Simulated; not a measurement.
## Stretching the linear V chain, moments started antiparallel

Does stretching change the magnetism or the channel count of the linear V chain, moments started antiparallel?

Program: an electronic-structure code. Level of theory: DFT PBE, plane waves, PAW; relaxation of a chain's period, in the first sound run; inputs show where later runs differ. Results are calculated unless marked as measured.

## Step 1: The starting structure

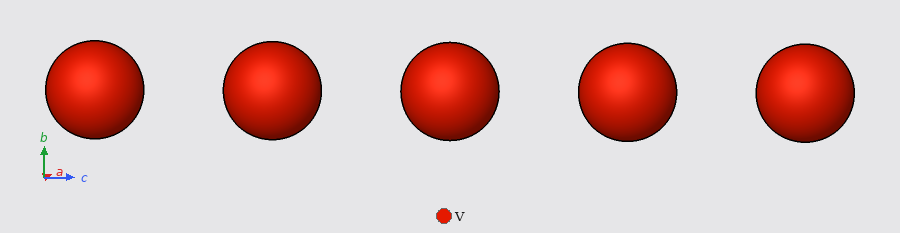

The cell as given, from the side, with the c axis across the page (vanadium red). 1×1×2 cells are drawn. Some periodic images of atoms are drawn too.

The cell holds 2 atoms: 2 V. Its edges and angles: a = 7.500 Å, b = 7.500 Å, c = 5.814 Å, α = 90.0°, β = 90.0°, γ = 90.0°. Vacuum lies along a and b. The structure's axis is c.

## Step 2: The relaxed wire

Band widths follow the bond lengths, so the chain is relaxed first. The atoms and the third cell vector are free; the box across stays fixed as vacuum. Moments are seeded so that a magnetic state can form if it lies lower. A Fermi-Dirac smearing is set since the result may be a metal. The pressure printed is a third of the stress's trace over the whole box, vacuum included; only the stress along the axis is relaxed.

File input.yaml:

```yaml
crystal:
  lattice:
    - [7.5, 0.0, 0.0]
    - [0.0, 7.5, 0.0]
    - [0.0, 0.0, 5.814]
  atoms:
    - { symbol: V, position: [0.5, 0.5, 0.0], spin: 3.0 }
    - { symbol: V, position: [0.5, 0.5, 0.5], spin: -3.0 }
magnetization:
  spin_polarized: true
kpoints:
  mp_grid: { grid: [1, 1, 14] }
scf:
  occupations: { method: fermi_dirac, width: 0.05 }
hamiltonian:
  xc: pbe
relax:
  cell: { fix: [a, b, alpha, beta, gamma] }
  max_steps: 60
```

Command:

```console
> dft run input.yaml --threads 4 --pin off --max-ram 8192MiB --backend cpu --events-out ev --progress --plain --runs-dir out
```

Numbers of over 12 decimals in the logs are rounded to 6 here.

The log of the run:

```text
Engine: dft, aarch64-unknown-linux-gnu
Pseudopotentials: kind: paw
Pseudopotential: V, paw, valence charge 13, recommended cutoff 420 eV (normal), V.paw
Functional definition: PBE
  parameter kappa = 0.804
  parameter beta = 0.066725
  exchange = pbe_x(kappa = kappa, mu = beta*pi^2/3)
  correlation = pbe_c(beta = beta)
Crystal: 2 atoms, lattice volume = 327.038 Å³
Basis set: ecut = 420 eV, 6411 PW (Γ), exchange–correlation on 108×108×80 points (8 copies of the dense FFT grid, shifted against one another)
Bands: 20, of which v1, the nominal top of the filled ones, is band 13 counted from 1 (12 counted from 0)
Symmetry: 16 space group operations
Space group: P4/mmm (ITA 123), of the structure as read, at distance tolerance 6.9e-5 Å
Magnetic group: BNS 123.348 (UNI 1008), of the structure as read, at distance tolerance 6.9e-5 Å
k-points: 8 of 14
Non-local potential: V, projectors of the file, l = 0: 3, l = 1: 2, l = 2: 3, l = 3: 1
PAW form: soft (Blöchl's): semilocal exchange-correlation on the pseudo side does not see the compensation charge
PAW one-centre angular grid: V, 590 points (default); XC on 64 Gauss nodes
Initial density: superposition of atomic densities (neutral atoms: chi_scale 0, normalization atom)
Starting moments: Σ|m| = 6 μB on 2 of 2 sites
Starting magnetic order: antiferromagnet; a translation exchanges its spin sublattices: spin-degenerate at every k-point
Initial wavefunctions: pseudopotential atomic-orbital guess
Functional: x = pbe(κ = 0.804, μ = 0.219515), c = pbe(β = 0.066725)
SCF iter   1: F=—  HF=-5814.952703 eV  |F-HF|=—  |Δ(HF+E_count)|=         —  Δρ=1.67e-2 (↑1.67e-2 ↓1.67e-2)  dr2=3.84e0  dr2_m=2.35e-1  M=0.000 μB ∫|m|=6.682 μB  β_m=0.30  ethr=3.10e-3  ⟨swp⟩=5.6  Hψ=725  notcnv=0
Mixer restart at iter 1: flushing history
preconditioner: auto → LDOS  [metal: Δε(μ)=0.016 eV  Ē_g=2.091 eV  σ=0.050 eV  W_gap=0.08  n_scr=30 (ndim 8)  ℏωp=6.5 eV  f_vac=0.594  D(μ)=29.31/eV (n_scr^D=354)]
spin=Collinear: LDOS preconditioning applied to the charge; magnetization (m = ρ↑ − ρ↓) channel mixes plain (no charge-response kernel on spin).
SCF iter   2: F=—  HF=-5815.377598 eV  |F-HF|=—  |Δ(HF+E_count)|=   4.25e-1  Δρ=1.04e-2 (↑1.04e-2 ↓1.04e-2)  dr2=1.74e0  dr2_m=9.65e-2  M=0.000 μB ∫|m|=6.723 μB  β_m=0.56  ethr=3.10e-3  ⟨swp⟩=2.4  Hψ=313  notcnv=0  defer=5
SCF iter   3: F=—  HF=-5816.151497 eV  |F-HF|=—  |Δ(HF+E_count)|=   7.74e-1  Δρ=6.49e-3 (↑6.49e-3 ↓6.49e-3)  dr2=1.27e-1  dr2_m=6.12e-2  M=0.000 μB ∫|m|=6.925 μB  β_m=0.78  ethr=3.10e-3  ⟨swp⟩=3.8  Hψ=424  notcnv=0  defer=9
SCF iter   4: F=—  HF=-5816.379120 eV  |F-HF|=—  |Δ(HF+E_count)|=         —  Δρ=3.08e-3 (↑3.08e-3 ↓3.08e-3)  dr2=4.24e-2  dr2_m=1.28e-2  M=0.000 μB ∫|m|=6.989 μB  β_m=0.78  ethr=4.87e-4  ⟨swp⟩=3.2  Hψ=320  notcnv=0  defer=9
Mixer restart at iter 4: flushing history
SCF iter   5: F=—  HF=-5816.399677 eV  |F-HF|=—  |Δ(HF+E_count)|=   2.06e-2  Δρ=1.66e-3 (↑1.66e-3 ↓1.66e-3)  dr2=9.45e-3  dr2_m=4.04e-3  M=0.000 μB ∫|m|=7.068 μB  β_m=0.89  ethr=1.63e-4  ⟨swp⟩=2.5  Hψ=307  notcnv=0  defer=9
SCF iter   6: F=—  HF=-5816.420308 eV  |F-HF|=—  |Δ(HF+E_count)|=   2.06e-2  Δρ=9.96e-4 (↑9.96e-4 ↓9.96e-4)  dr2=4.01e-3  dr2_m=1.34e-3  M=0.000 μB ∫|m|=7.070 μB  β_m=0.94  ethr=3.64e-5  ⟨swp⟩=2.2  Hψ=324  notcnv=0  defer=10
SCF iter   7: F=—  HF=-5816.426495 eV  |F-HF|=—  |Δ(HF+E_count)|=   6.19e-3  Δρ=2.50e-4 (↑2.50e-4 ↓2.50e-4)  dr2=3.98e-4  dr2_m=7.19e-5  M=0.000 μB ∫|m|=7.109 μB  β_m=0.91  ethr=1.54e-5  ⟨swp⟩=2.0  Hψ=302  notcnv=0  defer=10
SCF iter   8: F=—  HF=-5816.426731 eV  |F-HF|=—  |Δ(HF+E_count)|=   2.36e-4  Δρ=7.63e-5 (↑7.63e-5 ↓7.63e-5)  dr2=1.67e-5  dr2_m=8.52e-6  M=0.000 μB ∫|m|=7.104 μB  β_m=0.96  ethr=1.53e-6  ⟨swp⟩=2.0  Hψ=304  notcnv=0  defer=10
SCF iter   9: F=—  HF=-5816.426764 eV  |F-HF|=—  |Δ(HF+E_count)|=   3.30e-5  Δρ=3.97e-5 (↑3.97e-5 ↓3.97e-5)  dr2=9.23e-6  dr2_m=1.77e-6  M=0.000 μB ∫|m|=7.101 μB  β_m=0.91  ethr=6.43e-8  ⟨swp⟩=2.0  Hψ=260  notcnv=0  defer=10
SCF iter  10: F=—  HF=-5816.426767 eV  |F-HF|=—  |Δ(HF+E_count)|=   3.45e-6  Δρ=7.91e-6 (↑7.91e-6 ↓7.91e-6)  dr2=3.86e-7  dr2_m=3.52e-8  M=0.000 μB ∫|m|=7.102 μB  β_m=0.95  ethr=3.55e-8  ⟨swp⟩=2.1  Hψ=234  notcnv=0  defer=10
SCF iter  11: F=—  HF=-5816.426768 eV  |F-HF|=—  |Δ(HF+E_count)|=   6.81e-7  Δρ=1.82e-6 (↑1.82e-6 ↓1.82e-6)  dr2=9.09e-9  dr2_m=3.20e-9  M=0.000 μB ∫|m|=7.102 μB  β_m=0.98  ethr=1.49e-9  ⟨swp⟩=2.5  Hψ=232  notcnv=0  defer=10
SCF iter  12: F=-5816.426768 eV  HF=-5816.426768 eV  |F-HF|=2.76e-8  |Δ(HF+E_count)|=   4.38e-8  Δρ=1.43e-6 (↑1.43e-6 ↓1.43e-6)  dr2=6.64e-9  dr2_m=2.87e-9  M=0.000 μB ∫|m|=7.102 μB  ethr=3.50e-11  ⟨swp⟩=1.6  Hψ=457  notcnv=0
SCF 1 converged in 12 iterations: F = -5816.426768 eV  dr2 = 6.64e-9
  greatest PAW one-centre occupation: 0.999 electrons in one spin orbital (limit 2), on the V atom at site 1 (counted from 0), in its partial waves of l = 0
relax step   1: F+E_penalty+E_count = -5816.42676806 eV  Δ(F+E_penalty+E_count) = +0.000e0 eV  max|allowed force component| = 0.000e0 eV/Å  Δτ_max = 0.0000 Å  P = -0.827 GPa  Ω = 327.038 Å³  fix = [a, b, alpha, beta, gamma]  reactions: a -0.275, b -0.275 GPa  (12 SCF iters, dr2 threshold 1.00e-7 eV, accepted)
Crystal: 2 atoms, lattice volume = 315.079 Å³
Basis set: ecut = 420 eV, 6195 PW (Γ), exchange–correlation on 108×108×80 points (8 copies of the dense FFT grid, shifted against one another)
Initial density: handed on by an earlier stage of this run
Starting moments: Σ|m| = 6 μB on 2 of 2 sites; this step starts from the density that it was given
Initial wavefunctions: those handed on with the density
iter 1 solved again at ethr=5.98e-5 eV; its pass at ethr=3.10e-3 eV (dr2=1.56e-2 eV) is discarded
SCF iter   1: F=—  HF=-5816.574890 eV  |F-HF|=—  |Δ(HF+E_count)|=         —  Δρ=2.56e-3 (↑2.56e-3 ↓2.56e-3)  dr2=1.67e-2  dr2_m=1.48e-2  M=0.000 μB ∫|m|=6.855 μB  β_m=0.30  ethr=5.98e-5  ⟨swp⟩=1.0  Hψ=928  notcnv=0
preconditioner: auto → Resta (q_TF=auto, 1.800 Å⁻¹)  ε∞=9.6  [insulator: Δε(μ)=0.126 eV  Ē_g=2.256 eV  σ=0.050 eV  W_gap=0.56  n_scr=30 (ndim 8)  ℏωp=6.6 eV  f_vac=0.625  D(μ)=4.95/eV (n_scr^D=30)  ε∞_Penn≈9.6  vacuum switching on, ρ_ref=3.7e-4 e/Å³]
spin=Collinear: Resta preconditioning applied to the charge; magnetization (m = ρ↑ − ρ↓) channel mixes plain (no charge-response kernel on spin).
SCF iter   2: F=—  HF=-5816.570602 eV  |F-HF|=—  |Δ(HF+E_count)|=   4.29e-3  Δρ=1.64e-3 (↑1.64e-3 ↓1.64e-3)  dr2=8.05e-3  dr2_m=5.95e-3  M=0.000 μB ∫|m|=6.863 μB  β_m=0.56  ethr=5.98e-5  ⟨swp⟩=2.0  Hψ=196  notcnv=0
[...]
SCF 3 converged in 10 iterations: F = -5816.753374 eV  dr2 = 2.80e-9
relax step   3: F+E_penalty+E_count = -5816.75337390 eV  Δ(F+E_penalty+E_count) = -1.837e-1 eV  max|allowed force component| = 0.000e0 eV/Å  Δτ_max = 0.0000 Å  P = -0.793 GPa  Ω = 299.136 Å³  energy of the carried Pulay correction = +9.117e-4 eV  fix = [a, b, alpha, beta, gamma]  reactions: a -0.297, b -0.297 GPa  (10 SCF iters, dr2 threshold 2.00e-7 eV, accepted)
[...]
relax step   4: F+E_penalty+E_count = -5816.92142504 eV  Δ(F+E_penalty+E_count) = -1.681e-1 eV  max|allowed force component| = 0.000e0 eV/Å  Δτ_max = 0.0000 Å  P = -0.722 GPa  Ω = 283.193 Å³  energy of the carried Pulay correction = +1.480e-3 eV  fix = [a, b, alpha, beta, gamma]  reactions: a -0.311, b -0.311 GPa  (9 SCF iters, dr2 threshold 2.00e-7 eV, accepted)
[...]
relax step   5: F+E_penalty+E_count = -5817.05821736 eV  Δ(F+E_penalty+E_count) = -1.368e-1 eV  max|allowed force component| = 0.000e0 eV/Å  Δτ_max = 0.0000 Å  P = -0.583 GPa  Ω = 266.841 Å³  energy of the carried Pulay correction = +2.103e-3 eV  fix = [a, b, alpha, beta, gamma]  reactions: a -0.322, b -0.322 GPa  (8 SCF iters, dr2 threshold 2.00e-7 eV, accepted)
[...]
relax step   6: F+E_penalty+E_count = -5817.12860303 eV  Δ(F+E_penalty+E_count) = -7.039e-2 eV  max|allowed force component| = 0.000e0 eV/Å  Δτ_max = 0.0000 Å  P = -0.270 GPa  Ω = 250.490 Å³  energy of the carried Pulay correction = +2.769e-3 eV  fix = [a, b, alpha, beta, gamma]  reactions: a -0.333, b -0.333 GPa  (9 SCF iters, dr2 threshold 2.00e-7 eV, accepted)
[...]
relax step   7: F+E_penalty+E_count = -5817.12951804 eV  Δ(F+E_penalty+E_count) = -9.150e-4 eV  max|allowed force component| = 0.000e0 eV/Å  Δτ_max = 0.0000 Å  P = -0.228 GPa  Ω = 248.786 Å³  energy of the carried Pulay correction = +2.841e-3 eV  fix = [a, b, alpha, beta, gamma]  reactions: a -0.334, b -0.334 GPa  (8 SCF iters, dr2 threshold 5.20e-8 eV, accepted)
Basis set: ecut = 420 eV, 4935 PW (Γ), exchange–correlation on 108×108×60 points (8 copies of the dense FFT grid, shifted against one another)
Initial wavefunctions: pseudopotential atomic-orbital guess (no wavefunctions were taken with the density)
iter 1 solved again at ethr=1.64e-7 eV; its pass at ethr=3.10e-3 eV (dr2=4.28e-5 eV) is discarded
SCF iter   1: F=—  HF=-5817.127565 eV  |F-HF|=—  |Δ(HF+E_count)|=         —  Δρ=7.81e-5 (↑7.81e-5 ↓7.81e-5)  dr2=1.05e-5  dr2_m=2.34e-6  M=0.000 μB ∫|m|=4.772 μB  β_m=0.65  ethr=1.64e-7  ⟨swp⟩=3.4  Hψ=1156  notcnv=0
preconditioner: auto → LDOS  [metal: Δε(μ)=0.039 eV  Ē_g=2.666 eV  σ=0.050 eV  W_gap=0.18  n_scr=8 (ndim 8)  ℏωp=7.4 eV  f_vac=0.636  D(μ)=5.27/eV (n_scr^D=38)]
spin=Collinear: LDOS preconditioning applied to the charge; magnetization (m = ρ↑ − ρ↓) channel mixes plain (no charge-response kernel on spin).
SCF iter   2: F=—  HF=-5817.127511 eV  |F-HF|=—  |Δ(HF+E_count)|=   5.41e-5  Δρ=8.05e-5 (↑8.05e-5 ↓8.05e-5)  dr2=5.20e-5  dr2_m=3.78e-6  M=0.000 μB ∫|m|=4.770 μB  β_m=0.37  ethr=4.05e-8  ⟨swp⟩=2.0  Hψ=291  notcnv=0
SCF iter   3: F=—  HF=-5817.127502 eV  |F-HF|=—  |Δ(HF+E_count)|=   8.53e-6  Δρ=5.31e-5 (↑5.31e-5 ↓5.31e-5)  dr2=2.04e-5  dr2_m=1.32e-6  M=0.000 μB ∫|m|=4.771 μB  β_m=0.62  ethr=4.05e-8  ⟨swp⟩=3.0  Hψ=289  notcnv=0
SCF iter   4: F=—  HF=-5817.127495 eV  |F-HF|=—  |Δ(HF+E_count)|=   7.07e-6  Δρ=1.40e-5 (↑1.40e-5 ↓1.40e-5)  dr2=1.03e-6  dr2_m=1.23e-7  M=0.000 μB ∫|m|=4.772 μB  β_m=0.81  ethr=4.05e-8  ⟨swp⟩=2.0  Hψ=199  notcnv=0
SCF iter   5: F=—  HF=-5817.127500 eV  |F-HF|=—  |Δ(HF+E_count)|=   5.24e-6  Δρ=3.81e-6 (↑3.81e-6 ↓3.81e-6)  dr2=2.06e-7  dr2_m=1.52e-9  M=0.000 μB ∫|m|=4.772 μB  β_m=0.74  ethr=3.96e-9  ⟨swp⟩=2.0  Hψ=229  notcnv=0
SCF iter   6: F=—  HF=-5817.127501 eV  |F-HF|=—  |Δ(HF+E_count)|=   6.16e-7  Δρ=9.88e-7 (↑9.88e-7 ↓9.88e-7)  dr2=1.69e-9  dr2_m=1.80e-9  M=0.000 μB ∫|m|=4.772 μB  β_m=0.82  ethr=7.93e-10  ⟨swp⟩=2.0  Hψ=203  notcnv=0
SCF iter   7: F=—  HF=-5817.127502 eV  |F-HF|=—  |Δ(HF+E_count)|=   4.73e-7  Δρ=2.21e-7 (↑2.21e-7 ↓2.21e-7)  dr2=4.70e-10  dr2_m=2.82e-11  M=0.000 μB ∫|m|=4.772 μB  β_m=0.80  ethr=6.51e-12  ⟨swp⟩=3.0  Hψ=280  notcnv=0
SCF iter   8: F=—  HF=-5817.127501 eV  |F-HF|=—  |Δ(HF+E_count)|=   7.06e-8  Δρ=4.36e-8 (↑4.36e-8 ↓4.36e-8)  dr2=1.03e-11  dr2_m=1.56e-12  M=0.000 μB ∫|m|=4.772 μB  β_m=0.80  ethr=1.81e-12  ⟨swp⟩=2.0  Hψ=205  notcnv=0
SCF iter   9: F=-5817.127501 eV  HF=-5817.127501 eV  |F-HF|=2.73e-12  |Δ(HF+E_count)|=   1.89e-8  Δρ=9.66e-9 (↑9.66e-9 ↓9.66e-9)  dr2=3.06e-13  dr2_m=9.13e-14  M=0.000 μB ∫|m|=4.772 μB  ethr=1.00e-12  ⟨swp⟩=4.0  Hψ=589  notcnv=0
SCF 8 converged in 9 iterations: F = -5817.127501 eV  dr2 = 3.06e-13
relax step   8: F+E_penalty+E_count = -5817.12750144 eV  Δ(F+E_penalty+E_count) = +2.017e-3 eV  max|allowed force component| = 0.000e0 eV/Å  Δτ_max = 0.0000 Å  P = -0.230 GPa  Ω = 248.786 Å³  fix = [a, b, alpha, beta, gamma]  reactions: a -0.334, b -0.334 GPa  stress off target by 2.01e-2 GPa on what of the cell is left free  SCF on the basis re-selected at this cell (its energy is not comparable with the rows above)  (9 SCF iters)
basis re-selected at this cell: Δ(F+E_penalty+E_count) = +2.017e-3 eV, ΔP = -0.002 GPa vs the last step (what re-selecting the basis moved, of the pressure what is left beyond the Pulay correction that the steps carried, after the strain that the cell walked since its last selection, with what the two solves' SCF thresholds leave and, on support functions, any second-order correction that the steps lacked; it is no measure of the basis error at this ecutwfc). The dense FFT grid was sized anew with the basis: this SCF ran on 54×54×30 points, the steps before it on 54×54×40, so part of this shift can come from that change (see relax.cell in the input reference). [rest of the remark cut]
SCF converged after 9 iterations
Magnetization: 0.0000 μB (13.0000 up, 13.0000 down)
Absolute magnetization: 4.7725 μB (∫|ρ↑−ρ↓|, with the PAW one-centre terms)
Spin contamination: 1.8547 ħ² per cell (⟨S²⟩ above its minimum at these occupations)
Per-site moments (μB) at R_I (Å): [(1.742329, 0.912217), (-1.742329, 0.912217)]
Free energy (F): -5817.127501 eV
Harris-Foulkes:  -5817.127501 eV  (|F-HF|=2.73e-12)
Internal energy: -5817.087127 eV  (E = F + TS)
E sigma→0 (E₀):  -5817.107314 eV
Entropy (-TS):   -0.040375 eV (-20.187 meV/atom)
Fermi energy:    -1.468236 eV
--- Per-component energies (eV) ---
  E_band       = -748.583821
  E_kinetic    = 669.570692
  E_local      = -6333.272024  (includes V_loc(G=0)·N_el)
  E_nonlocal   = -72.497608
  E_hartree    = 2860.249848
  E_xc         = -252.712144
  E_vxc        = -319.495037  (∫ρ·V_xc dr)
  E_paw        = -2236.801918  (= ΣΔE_a)
  E_vpaw       = -413.390075  (= ΣTr[D̂ρ^β])
  E_aug_tail   = 0.000556  (compensation charges beyond the density's cutoff)
  E_ewald      = -451.624530
  E_smearing   = -0.040375  (= −TS)
  E_closure    = 0.000000  (closes the sum)
  Σ components = -5817.127501   (vs F -5817.127501, Δ=0.00e0)
--- Forces (eV/Å), atoms counted from 1 ---
  atom   1  V      0.00000000     0.00000000     0.00000000
  atom   2  V      0.00000000     0.00000000     0.00000000
  max |Σ_I F_I| component: 2.02e-28 eV/Å
--- Stress (GPa, compression-positive) ---
       -0.334434       0.000000       0.000000
        0.000000      -0.334434       0.000000
        0.000000       0.000000      -0.020130
  P = ⅓ Tr σ = -0.2297 GPa (-2.297 kbar)
--- Relaxed structure (7 steps of the walk, 7 accepted, 1 SCFs on fresh bases) ---
  F+E_penalty+E_count = -5817.12750144 eV   max|allowed force component| = 0.000e0 eV/Å   (the final SCF, on the basis selected at the relaxed cell)
  cell:  # Å, volume = 248.7863 Å³
    - [7.5, 0.0, 0.0]
    - [0.0, 7.5, 0.0]
    - [0.0, 0.0, 4.422868]
  atoms:
    - { symbol: V, position: [0.5, 0.5, 0.0] }
    - { symbol: V, position: [0.5, 0.5, 0.5] }
```

The job ended after 33 s (4 threads of Arm Neoverse V1, shared host; peak memory 0.6 GiB; 48 s of CPU time).

The steps of the relaxation:

```csv
step,energy less that of the first step (eV),largest force component (eV/Å),pressure (GPa),volume (Å³)
1,0.0000,0.0000,-0.83,327.04
2,-0.1429,0.0000,-0.82,315.08
3,-0.3266,0.0000,-0.79,299.14
4,-0.4947,0.0000,-0.72,283.19
5,-0.6314,0.0000,-0.58,266.84
6,-0.7018,0.0000,-0.27,250.49
7,-0.7027,0.0000,-0.23,248.79
8*,-0.7007,0.0000,-0.23,248.79
```

Relaxation steps marked * repeat the geometry before them on a plane-wave basis chosen anew for their cell, so energy and pressure can jump there.

Forces are held to the 16 operations that the run works with; a distortion that breaks them can't arise in this run.

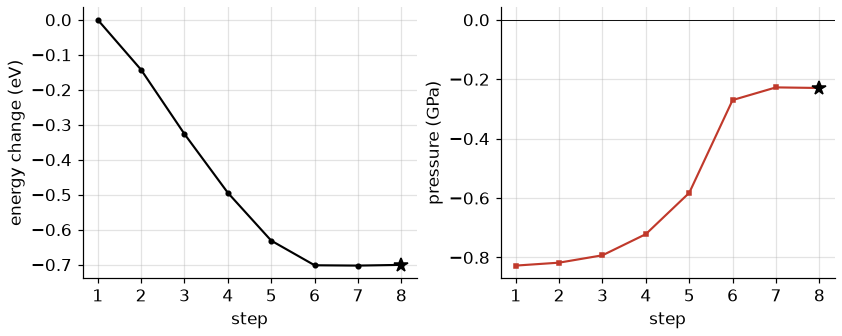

Energy and pressure along the relaxation. Stars mark steps on a basis chosen anew.

```csv
cell as run,before,after,change
c (Å),5.814,4.423,-23.9 %
```

The relaxed structure:

```xyz
2
Lattice="7.5000 0.0000 0.0000 0.0000 7.5000 0.0000 0.0000 0.0000 4.4229" Properties=species:S:1:pos:R:3
V     3.7500    3.7500    0.0000
V     3.7500    3.7500    2.2114
```

Numbers from this step:

- energy at zero smearing: -5817.1073 eV
- absolute moment: 4.773 μB
- cell length along the wire: 4.423 Å

Site moment by atom:

```csv
atom,site moment (μB)
V1,1.74
V2,-1.74
```

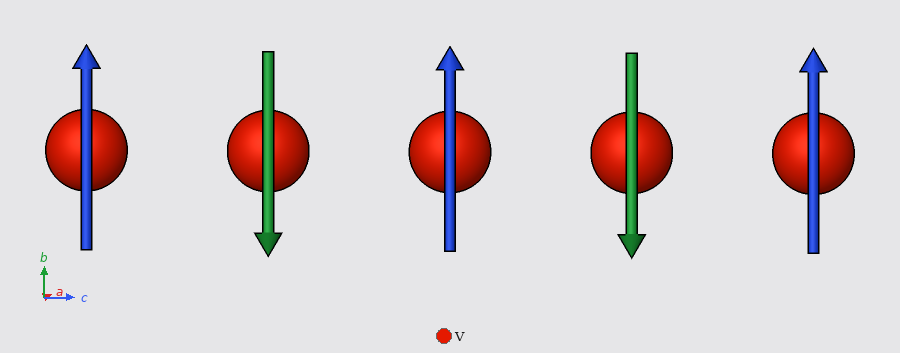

Site moment as arrows, the longest 1.74 μB. Up and down stand for the sign. Arrows give size and sign along the axis of quantisation, drawn up and down the page. The two directions have two colours. 1×1×2 cells are drawn. Some periodic images of atoms are drawn too.

The cell's length comes to 4.423 Å with an absolute moment of 4.77 μB a cell. That is -24 % against the start, more than a small adjustment.

(Continued in part 2 of 3.)

[Logs are printed without paths, hosts, clocks, repeated set-up lines and the standing remarks that a program may print on its own settings, such as how far it seeks lower states.]

[Hosts, paths, dates, database ids (printed as entryN), source tags and the programs' standing remarks are cut or masked in the printed files.]
